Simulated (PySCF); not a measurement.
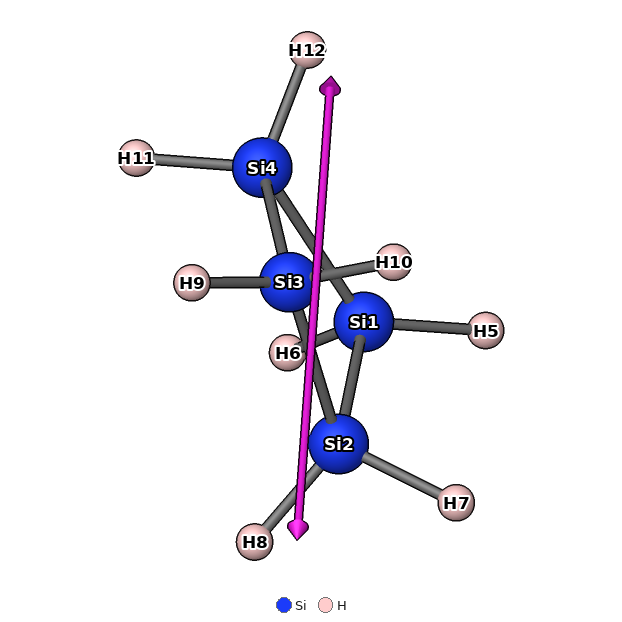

The double arrow shows the direction of the transition dipole to excited singlet state 4 (its length means nothing). Geometry: a frame of a GFN2-xTB molecular-dynamics simulation, not a minimum. Level of theory: TDDFT PBE0/def2-SVPD, vertical, gas phase, core orbitals frozen in the response (PySCF 2.14.0).

Where does the transition lie, and how strong is it?

Answer. 5.98 eV (207 nm), oscillator strength 0.037, of mixed character, with the largest part HOMO−1 → LUMO+1 (weight 0.48); transition dipole 1.28 D.

The TDDFT PBE0/def2-SVPD run behind this (12 atoms in its input) took 11 s (wall time) on one thread of Arm Neoverse V2, with a peak memory of 0.7 GiB. The host was shared with other jobs.
